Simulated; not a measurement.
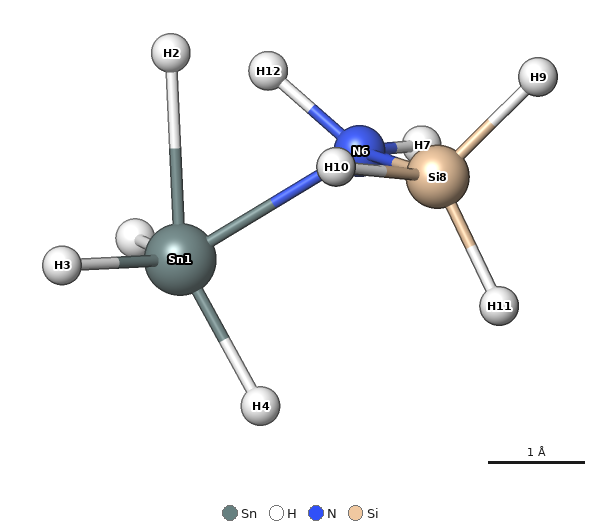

**Figure 1.** The starting structure (ball-and-stick view, seen at a tilt; atoms are numbered from 1 in the order of the input). Sticks mark near contacts. Bond lengths as drawn: H–N 1.03 to 1.29 Å, H–Si 1.50 to 1.51 Å, H–Sn 1.72 to 2.18 Å, N–Si 1.79 Å and N–Sn 2.29 Å.

## SnSiNH$_{9}$: molecular dynamics (part 1 of 3)

SnSiNH$_{9}$, computed with RKS PBE/def2-SVP.

It belongs to a series of runs on one base structure; here: dynamics from the highest image of the converged band. Figures and captions count atoms from 1; the log counts them from 0 in places.

**Log**
```
Engine: dft, x86_64-unknown-linux-gnu
Functional definition: PBE
  parameter kappa = 0.804
  parameter beta = 0.06672455060314922
  exchange = pbe_x(kappa = kappa, mu = beta*pi^2/3)
  correlation = pbe_c(beta = beta)
1181 factors; their error is unknown
mean field evaluation 1: about -15325.3776 eV, gradient 5.9e1 eV
mean field evaluation 2: about -15287.5860 eV, gradient 1.2e2 eV
mean field evaluation 4: about -15332.8112 eV, gradient 5.3e0 eV
mean field evaluation 8: about -15332.9191 eV, gradient 2.5e-1 eV
mean field evaluation 16: about -15332.8677 eV, gradient 4.1e-4 eV
mean field -15332.86771306 eV, -563.4724954638 hartree, gradient 1.7e-5 eV, S^2 0.000000; 0 other end points of the search recorded, 0 dependent functions left out
the calculation of the forces begins
reference -15332.86775991 eV, -563.4724971857 hartree; 26, 26 occupied and 77, 77 virtual orbitals, 1181 factors
md step     0: t =     0.00 fs  T =   100.0 K  F+E_penalty+E_count = -15332.86771306 eV  E_kin = 0.129260 eV  conserved = -15332.73845306 eV  (27 SCF iters)
these checks for a lower state are left out or cut short: starts, cluster_reference, orbital_swaps, neighbouring_geometries, increment
1181 factors; their error is unknown
mean field -15332.86394855 eV, -563.4723571208 hartree, gradient 1.4e-5 eV, S^2 0.000000; 0 other end points of the search recorded, 0 dependent functions left out
the calculation of the forces begins
reference -15332.86399539 eV, -563.4723588420 hartree; 26, 26 occupied and 77, 77 virtual orbitals, 1181 factors
md step     1: t =     0.50 fs  T =    97.1 K  F+E_penalty+E_count = -15332.86394855 eV  E_kin = 0.125539 eV  conserved = -15332.73840993 eV  (28 SCF iters)
[... from here on the SCF iterations and repeated set-up lines of each step are left out, up to the last step ...]
md step     2: t =     1.00 fs  T =    89.2 K  F+E_penalty+E_count = -15332.85350495 eV  E_kin = 0.115274 eV  conserved = -15332.73823114 eV  (29 SCF iters)
md step     3: t =     1.50 fs  T =    78.4 K  F+E_penalty+E_count = -15332.83926171 eV  E_kin = 0.101286 eV  conserved = -15332.73797604 eV  (29 SCF iters)
md step     4: t =     2.00 fs  T =    67.7 K  F+E_penalty+E_count = -15332.82522798 eV  E_kin = 0.087479 eV  conserved = -15332.73774929 eV  (29 SCF iters)
md step     5: t =     2.50 fs  T =    59.8 K  F+E_penalty+E_count = -15332.81493695 eV  E_kin = 0.077290 eV  conserved = -15332.73764677 eV  (29 SCF iters)
md step     6: t =     3.00 fs  T =    55.9 K  F+E_penalty+E_count = -15332.80999944 eV  E_kin = 0.072303 eV  conserved = -15332.73769629 eV  (29 SCF iters)
md step     7: t =     3.50 fs  T =    55.6 K  F+E_penalty+E_count = -15332.80967860 eV  E_kin = 0.071834 eV  conserved = -15332.73784475 eV  (29 SCF iters)
md step     8: t =     4.00 fs  T =    57.0 K  F+E_penalty+E_count = -15332.81167611 eV  E_kin = 0.073675 eV  conserved = -15332.73800099 eV  (29 SCF iters)
md step     9: t =     4.50 fs  T =    58.3 K  F+E_penalty+E_count = -15332.81351215 eV  E_kin = 0.075418 eV  conserved = -15332.73809374 eV  (29 SCF iters)
md step    10: t =     5.00 fs  T =    58.4 K  F+E_penalty+E_count = -15332.81364113 eV  E_kin = 0.075540 eV  conserved = -15332.73810069 eV  (29 SCF iters)
md step    11: t =     5.50 fs  T =    57.1 K  F+E_penalty+E_count = -15332.81184095 eV  E_kin = 0.073799 eV  conserved = -15332.73804148 eV  (29 SCF iters)
md step    12: t =     6.00 fs  T =    54.9 K  F+E_penalty+E_count = -15332.80894748 eV  E_kin = 0.070993 eV  conserved = -15332.73795415 eV  (29 SCF iters)
md step    13: t =     6.50 fs  T =    52.9 K  F+E_penalty+E_count = -15332.80627216 eV  E_kin = 0.068396 eV  conserved = -15332.73787604 eV  (29 SCF iters)
md step    14: t =     7.00 fs  T =    52.0 K  F+E_penalty+E_count = -15332.80500799 eV  E_kin = 0.067174 eV  conserved = -15332.73783397 eV  (29 SCF iters)
md step    15: t =     7.50 fs  T =    52.6 K  F+E_penalty+E_count = -15332.80579111 eV  E_kin = 0.067949 eV  conserved = -15332.73784218 eV  (29 SCF iters)
md step    16: t =     8.00 fs  T =    54.6 K  F+E_penalty+E_count = -15332.80847087 eV  E_kin = 0.070571 eV  conserved = -15332.73789954 eV  (29 SCF iters)
md step    17: t =     8.50 fs  T =    57.3 K  F+E_penalty+E_count = -15332.81211482 eV  E_kin = 0.074121 eV  conserved = -15332.73799372 eV  (29 SCF iters)
md step    18: t =     9.00 fs  T =    59.7 K  F+E_penalty+E_count = -15332.81524562 eV  E_kin = 0.077152 eV  conserved = -15332.73809314 eV  (28 SCF iters)
md step    19: t =     9.50 fs  T =    60.5 K  F+E_penalty+E_count = -15332.81634097 eV  E_kin = 0.078186 eV  conserved = -15332.73815463 eV  (28 SCF iters)
md step    20: t =    10.00 fs  T =    59.1 K  F+E_penalty+E_count = -15332.81451909 eV  E_kin = 0.076385 eV  conserved = -15332.73813412 eV  (28 SCF iters)
md step    21: t =    10.50 fs  T =    55.9 K  F+E_penalty+E_count = -15332.81021547 eV  E_kin = 0.072207 eV  conserved = -15332.73800827 eV  (28 SCF iters)
md step    22: t =    11.00 fs  T =    52.4 K  F+E_penalty+E_count = -15332.80549711 eV  E_kin = 0.067696 eV  conserved = -15332.73780120 eV  (28 SCF iters)
md step    23: t =    11.50 fs  T =    51.1 K  F+E_penalty+E_count = -15332.80364294 eV  E_kin = 0.066053 eV  conserved = -15332.73759039 eV  (28 SCF iters)
md step    24: t =    12.00 fs  T =    54.5 K  F+E_penalty+E_count = -15332.80793590 eV  E_kin = 0.070462 eV  conserved = -15332.73747367 eV  (28 SCF iters)
md step    25: t =    12.50 fs  T =    64.0 K  F+E_penalty+E_count = -15332.82017902 eV  E_kin = 0.082669 eV  conserved = -15332.73751029 eV  (28 SCF iters)
md step    26: t =    13.00 fs  T =    79.0 K  F+E_penalty+E_count = -15332.83981751 eV  E_kin = 0.102138 eV  conserved = -15332.73767923 eV  (28 SCF iters)
md step    27: t =    13.50 fs  T =    97.8 K  F+E_penalty+E_count = -15332.86426077 eV  E_kin = 0.126366 eV  conserved = -15332.73789470 eV  (28 SCF iters)
md step    28: t =    14.00 fs  T =   117.7 K  F+E_penalty+E_count = -15332.89017587 eV  E_kin = 0.152110 eV  conserved = -15332.73806626 eV  (28 SCF iters)
md step    29: t =    14.50 fs  T =   136.7 K  F+E_penalty+E_count = -15332.91489398 eV  E_kin = 0.176747 eV  conserved = -15332.73814696 eV  (28 SCF iters)
md step    30: t =    15.00 fs  T =   154.0 K  F+E_penalty+E_count = -15332.93717431 eV  E_kin = 0.199026 eV  conserved = -15332.73814879 eV  (28 SCF iters)
md step    31: t =    15.50 fs  T =   169.4 K  F+E_penalty+E_count = -15332.95710995 eV  E_kin = 0.218994 eV  conserved = -15332.73811614 eV  (28 SCF iters)
md step    32: t =    16.00 fs  T =   183.7 K  F+E_penalty+E_count = -15332.97550311 eV  E_kin = 0.237412 eV  conserved = -15332.73809145 eV  (28 SCF iters)
md step    33: t =    16.50 fs  T =   197.4 K  F+E_penalty+E_count = -15332.99322361 eV  E_kin = 0.255134 eV  conserved = -15332.73808991 eV  (27 SCF iters)
md step    34: t =    17.00 fs  T =   211.1 K  F+E_penalty+E_count = -15333.01098142 eV  E_kin = 0.272900 eV  conserved = -15332.73808125 eV  (27 SCF iters)
md step    35: t =    17.50 fs  T =   225.7 K  F+E_penalty+E_count = -15333.02971743 eV  E_kin = 0.291709 eV  conserved = -15332.73800856 eV  (27 SCF iters)
md step    36: t =    18.00 fs  T =   242.5 K  F+E_penalty+E_count = -15333.05132631 eV  E_kin = 0.313481 eV  conserved = -15332.73784567 eV  (27 SCF iters)
md step    37: t =    18.50 fs  T =   264.0 K  F+E_penalty+E_count = -15333.07886454 eV  E_kin = 0.341198 eV  conserved = -15332.73766613 eV  (27 SCF iters)
md step    38: t =    19.00 fs  T =   292.2 K  F+E_penalty+E_count = -15333.11532194 eV  E_kin = 0.377688 eV  conserved = -15332.73763382 eV  (27 SCF iters)
md step    39: t =    19.50 fs  T =   327.5 K  F+E_penalty+E_count = -15333.16122769 eV  E_kin = 0.423369 eV  conserved = -15332.73785853 eV  (27 SCF iters)
md step    40: t =    20.00 fs  T =   367.4 K  F+E_penalty+E_count = -15333.21317004 eV  E_kin = 0.474921 eV  conserved = -15332.73824926 eV  (27 SCF iters)
md step    41: t =    20.50 fs  T =   407.4 K  F+E_penalty+E_count = -15333.26520972 eV  E_kin = 0.526642 eV  conserved = -15332.73856759 eV  (27 SCF iters)
md step    42: t =    21.00 fs  T =   443.9 K  F+E_penalty+E_count = -15333.31238112 eV  E_kin = 0.573739 eV  conserved = -15332.73864166 eV  (27 SCF iters)
md step    43: t =    21.50 fs  T =   475.6 K  F+E_penalty+E_count = -15333.35327243 eV  E_kin = 0.614778 eV  conserved = -15332.73849431 eV  (27 SCF iters)
md step    44: t =    22.00 fs  T =   504.0 K  F+E_penalty+E_count = -15333.38981044 eV  E_kin = 0.651533 eV  conserved = -15332.73827715 eV  (27 SCF iters)
md step    45: t =    22.50 fs  T =   531.5 K  F+E_penalty+E_count = -15333.42510273 eV  E_kin = 0.686978 eV  conserved = -15332.73812513 eV  (28 SCF iters)
md step    46: t =    23.00 fs  T =   559.6 K  F+E_penalty+E_count = -15333.46140899 eV  E_kin = 0.723332 eV  conserved = -15332.73807697 eV  (28 SCF iters)
md step    47: t =    23.50 fs  T =   589.0 K  F+E_penalty+E_count = -15333.49942985 eV  E_kin = 0.761321 eV  conserved = -15332.73810889 eV  (28 SCF iters)
md step    48: t =    24.00 fs  T =   619.2 K  F+E_penalty+E_count = -15333.53857818 eV  E_kin = 0.800381 eV  conserved = -15332.73819703 eV  (28 SCF iters)
md step    49: t =    24.50 fs  T =   649.1 K  F+E_penalty+E_count = -15333.57733349 eV  E_kin = 0.838986 eV  conserved = -15332.73834715 eV  (28 SCF iters)
md step    50: t =    25.00 fs  T =   676.7 K  F+E_penalty+E_count = -15333.61326946 eV  E_kin = 0.874712 eV  conserved = -15332.73855780 eV  (28 SCF iters)
md step    51: t =    25.50 fs  T =   699.8 K  F+E_penalty+E_count = -15333.64325195 eV  E_kin = 0.904497 eV  conserved = -15332.73875476 eV  (28 SCF iters)
md step    52: t =    26.00 fs  T =   716.4 K  F+E_penalty+E_count = -15333.66471789 eV  E_kin = 0.925955 eV  conserved = -15332.73876321 eV  (28 SCF iters)
md step    53: t =    26.50 fs  T =   727.1 K  F+E_penalty+E_count = -15333.67828828 eV  E_kin = 0.939877 eV  conserved = -15332.73841169 eV  (28 SCF iters)
md step    54: t =    27.00 fs  T =   736.7 K  F+E_penalty+E_count = -15333.69001026 eV  E_kin = 0.952230 eV  conserved = -15332.73778031 eV  (28 SCF iters)
md step    55: t =    27.50 fs  T =   752.3 K  F+E_penalty+E_count = -15333.70970625 eV  E_kin = 0.972378 eV  conserved = -15332.73732844 eV  (28 SCF iters)
md step    56: t =    28.00 fs  T =   778.7 K  F+E_penalty+E_count = -15333.74405324 eV  E_kin = 1.006517 eV  conserved = -15332.73753579 eV  (28 SCF iters)
md step    57: t =    28.50 fs  T =   813.4 K  F+E_penalty+E_count = -15333.78978798 eV  E_kin = 1.051459 eV  conserved = -15332.73832895 eV  (28 SCF iters)
md step    58: t =    29.00 fs  T =   847.7 K  F+E_penalty+E_count = -15333.83487708 eV  E_kin = 1.095763 eV  conserved = -15332.73911412 eV  (28 SCF iters)
md step    59: t =    29.50 fs  T =   872.5 K  F+E_penalty+E_count = -15333.86715719 eV  E_kin = 1.127772 eV  conserved = -15332.73938551 eV  (27 SCF iters)
md step    60: t =    30.00 fs  T =   884.2 K  F+E_penalty+E_count = -15333.88204446 eV  E_kin = 1.142966 eV  conserved = -15332.73907799 eV  (28 SCF iters)
md step    61: t =    30.50 fs  T =   886.1 K  F+E_penalty+E_count = -15333.88387717 eV  E_kin = 1.145425 eV  conserved = -15332.73845189 eV  (28 SCF iters)
md step    62: t =    31.00 fs  T =   885.3 K  F+E_penalty+E_count = -15333.88214664 eV  E_kin = 1.144300 eV  conserved = -15332.73784659 eV  (28 SCF iters)
md step    63: t =    31.50 fs  T =   888.7 K  F+E_penalty+E_count = -15333.88621711 eV  E_kin = 1.148690 eV  conserved = -15332.73752741 eV  (27 SCF iters)
md step    64: t =    32.00 fs  T =   900.1 K  F+E_penalty+E_count = -15333.90108979 eV  E_kin = 1.163478 eV  conserved = -15332.73761141 eV  (27 SCF iters)
md step    65: t =    32.50 fs  T =   918.6 K  F+E_penalty+E_count = -15333.92547307 eV  E_kin = 1.187417 eV  conserved = -15332.73805645 eV  (27 SCF iters)
md step    66: t =    33.00 fs  T =   939.0 K  F+E_penalty+E_count = -15333.95244835 eV  E_kin = 1.213766 eV  conserved = -15332.73868209 eV  (27 SCF iters)
md step    67: t =    33.50 fs  T =   954.0 K  F+E_penalty+E_count = -15333.97238104 eV  E_kin = 1.233170 eV  conserved = -15332.73921088 eV  (27 SCF iters)
md step    68: t =    34.00 fs  T =   957.8 K  F+E_penalty+E_count = -15333.97739652 eV  E_kin = 1.238072 eV  conserved = -15332.73932469 eV  (27 SCF iters)
md step    69: t =    34.50 fs  T =   949.6 K  F+E_penalty+E_count = -15333.96630271 eV  E_kin = 1.227481 eV  conserved = -15332.73882213 eV  (27 SCF iters)
md step    70: t =    35.00 fs  T =   935.6 K  F+E_penalty+E_count = -15333.94731204 eV  E_kin = 1.209412 eV  conserved = -15332.73790009 eV  (27 SCF iters)
md step    71: t =    35.50 fs  T =   926.3 K  F+E_penalty+E_count = -15333.93461091 eV  E_kin = 1.197395 eV  conserved = -15332.73721571 eV  (27 SCF iters)
md step    72: t =    36.00 fs  T =   929.3 K  F+E_penalty+E_count = -15333.93850083 eV  E_kin = 1.201160 eV  conserved = -15332.73734100 eV  (27 SCF iters)
md step    73: t =    36.50 fs  T =   943.1 K  F+E_penalty+E_count = -15333.95716703 eV  E_kin = 1.219049 eV  conserved = -15332.73811754 eV  (27 SCF iters)
md step    74: t =    37.00 fs  T =   959.3 K  F+E_penalty+E_count = -15333.97887502 eV  E_kin = 1.240000 eV  conserved = -15332.73887468 eV  (27 SCF iters)
md step    75: t =    37.50 fs  T =   969.0 K  F+E_penalty+E_count = -15333.99168460 eV  E_kin = 1.252524 eV  conserved = -15332.73916090 eV  (27 SCF iters)
md step    76: t =    38.00 fs  T =   968.2 K  F+E_penalty+E_count = -15333.99050874 eV  E_kin = 1.251514 eV  conserved = -15332.73899448 eV  (27 SCF iters)
md step    77: t =    38.50 fs  T =   958.3 K  F+E_penalty+E_count = -15333.97736514 eV  E_kin = 1.238749 eV  conserved = -15332.73861649 eV  (27 SCF iters)
md step    78: t =    39.00 fs  T =   943.6 K  F+E_penalty+E_count = -15333.95794302 eV  E_kin = 1.219709 eV  conserved = -15332.73823432 eV  (27 SCF iters)
md step    79: t =    39.50 fs  T =   928.6 K  F+E_penalty+E_count = -15333.93827164 eV  E_kin = 1.200306 eV  conserved = -15332.73796570 eV  (27 SCF iters)
md step    80: t =    40.00 fs  T =   916.6 K  F+E_penalty+E_count = -15333.92266839 eV  E_kin = 1.184792 eV  conserved = -15332.73787669 eV  (27 SCF iters)
md step    81: t =    40.50 fs  T =   908.7 K  F+E_penalty+E_count = -15333.91255251 eV  E_kin = 1.174539 eV  conserved = -15332.73801394 eV  (28 SCF iters)
md step    82: t =    41.00 fs  T =   903.2 K  F+E_penalty+E_count = -15333.90578078 eV  E_kin = 1.167421 eV  conserved = -15332.73835958 eV  (28 SCF iters)
md step    83: t =    41.50 fs  T =   896.2 K  F+E_penalty+E_count = -15333.89717045 eV  E_kin = 1.158429 eV  conserved = -15332.73874167 eV  (28 SCF iters)
md step    84: t =    42.00 fs  T =   883.9 K  F+E_penalty+E_count = -15333.88134211 eV  E_kin = 1.142500 eV  conserved = -15332.73884199 eV  (28 SCF iters)
md step    85: t =    42.50 fs  T =   865.7 K  F+E_penalty+E_count = -15333.85744386 eV  E_kin = 1.118998 eV  conserved = -15332.73844560 eV  (28 SCF iters)
md step    86: t =    43.00 fs  T =   846.4 K  F+E_penalty+E_count = -15333.83190709 eV  E_kin = 1.094107 eV  conserved = -15332.73779963 eV  (27 SCF iters)
md step    87: t =    43.50 fs  T =   833.1 K  F+E_penalty+E_count = -15333.81440984 eV  E_kin = 1.076878 eV  conserved = -15332.73753207 eV  (27 SCF iters)
md step    88: t =    44.00 fs  T =   828.5 K  F+E_penalty+E_count = -15333.80880281 eV  E_kin = 1.070859 eV  conserved = -15332.73794395 eV  (27 SCF iters)
md step    89: t =    44.50 fs  T =   828.0 K  F+E_penalty+E_count = -15333.80889278 eV  E_kin = 1.070277 eV  conserved = -15332.73861593 eV  (27 SCF iters)
md step    90: t =    45.00 fs  T =   824.3 K  F+E_penalty+E_count = -15333.80439384 eV  E_kin = 1.065450 eV  conserved = -15332.73894399 eV  (28 SCF iters)
md step    91: t =    45.50 fs  T =   813.1 K  F+E_penalty+E_count = -15333.78981342 eV  E_kin = 1.051062 eV  conserved = -15332.73875142 eV  (28 SCF iters)
md step    92: t =    46.00 fs  T =   796.3 K  F+E_penalty+E_count = -15333.76750170 eV  E_kin = 1.029233 eV  conserved = -15332.73826883 eV  (28 SCF iters)
md step    93: t =    46.50 fs  T =   778.8 K  F+E_penalty+E_count = -15333.74453660 eV  E_kin = 1.006723 eV  conserved = -15332.73781330 eV  (28 SCF iters)
md step    94: t =    47.00 fs  T =   766.1 K  F+E_penalty+E_count = -15333.72789140 eV  E_kin = 0.990296 eV  conserved = -15332.73759520 eV  (28 SCF iters)
md step    95: t =    47.50 fs  T =   760.7 K  F+E_penalty+E_count = -15333.72100853 eV  E_kin = 0.983322 eV  conserved = -15332.73768620 eV  (28 SCF iters)
md step    96: t =    48.00 fs  T =   761.6 K  F+E_penalty+E_count = -15333.72250949 eV  E_kin = 0.984457 eV  conserved = -15332.73805236 eV  (28 SCF iters)
md step    97: t =    48.50 fs  T =   764.5 K  F+E_penalty+E_count = -15333.72673163 eV  E_kin = 0.988167 eV  conserved = -15332.73856449 eV  (27 SCF iters)
md step    98: t =    49.00 fs  T =   763.5 K  F+E_penalty+E_count = -15333.72587567 eV  E_kin = 0.986879 eV  conserved = -15332.73899702 eV  (27 SCF iters)
md step    99: t =    49.50 fs  T =   754.0 K  F+E_penalty+E_count = -15333.71368100 eV  E_kin = 0.974624 eV  conserved = -15332.73905681 eV  (28 SCF iters)
md step   100: t =    50.00 fs  T =   736.0 K  F+E_penalty+E_count = -15333.68993580 eV  E_kin = 0.951398 eV  conserved = -15332.73853753 eV  (28 SCF iters)
md step   101: t =    50.50 fs  T =   716.1 K  F+E_penalty+E_count = -15333.66326067 eV  E_kin = 0.925651 eV  conserved = -15332.73761016 eV  (28 SCF iters)
md step   102: t =    51.00 fs  T =   704.8 K  F+E_penalty+E_count = -15333.64801442 eV  E_kin = 0.911082 eV  conserved = -15332.73693216 eV  (27 SCF iters)
md step   103: t =    51.50 fs  T =   709.6 K  F+E_penalty+E_count = -15333.65435297 eV  E_kin = 0.917213 eV  conserved = -15332.73713983 eV  (28 SCF iters)
md step   104: t =    52.00 fs  T =   728.0 K  F+E_penalty+E_count = -15333.67910544 eV  E_kin = 0.940996 eV  conserved = -15332.73810955 eV  (28 SCF iters)
md step   105: t =    52.50 fs  T =   749.3 K  F+E_penalty+E_count = -15333.70759255 eV  E_kin = 0.968526 eV  conserved = -15332.73906653 eV  (28 SCF iters)
md step   106: t =    53.00 fs  T =   762.4 K  F+E_penalty+E_count = -15333.72486237 eV  E_kin = 0.985456 eV  conserved = -15332.73940633 eV  (27 SCF iters)
md step   107: t =    53.50 fs  T =   762.7 K  F+E_penalty+E_count = -15333.72496318 eV  E_kin = 0.985862 eV  conserved = -15332.73910116 eV  (27 SCF iters)
md step   108: t =    54.00 fs  T =   753.1 K  F+E_penalty+E_count = -15333.71193387 eV  E_kin = 0.973462 eV  conserved = -15332.73847218 eV  (27 SCF iters)
md step   109: t =    54.50 fs  T =   740.6 K  F+E_penalty+E_count = -15333.69519939 eV  E_kin = 0.957334 eV  conserved = -15332.73786496 eV  (27 SCF iters)
md step   110: t =    55.00 fs  T =   732.4 K  F+E_penalty+E_count = -15333.68417194 eV  E_kin = 0.946667 eV  conserved = -15332.73750527 eV  (27 SCF iters)
md step   111: t =    55.50 fs  T =   732.6 K  F+E_penalty+E_count = -15333.68449246 eV  E_kin = 0.946993 eV  conserved = -15332.73749919 eV  (27 SCF iters)
md step   112: t =    56.00 fs  T =   741.4 K  F+E_penalty+E_count = -15333.69624099 eV  E_kin = 0.958395 eV  conserved = -15332.73784611 eV  (28 SCF iters)
md step   113: t =    56.50 fs  T =   754.7 K  F+E_penalty+E_count = -15333.71397314 eV  E_kin = 0.975543 eV  conserved = -15332.73843018 eV  (28 SCF iters)
md step   114: t =    57.00 fs  T =   765.7 K  F+E_penalty+E_count = -15333.72872143 eV  E_kin = 0.989728 eV  conserved = -15332.73899316 eV  (28 SCF iters)
```

Timing: the PBE/def2-SVP dynamics run behind this (12 atoms in its input) took 4.6 min on 2 threads of AMD EPYC 7R43 (Zen 3), with a peak memory of 0.16 GiB. Launch command: `dft run input.yaml --threads 2 --pin off --max-ram 3072MiB --backend cpu --events-out ev --progress --plain --runs-dir out`. The host was shared with other jobs. The program was a development build.
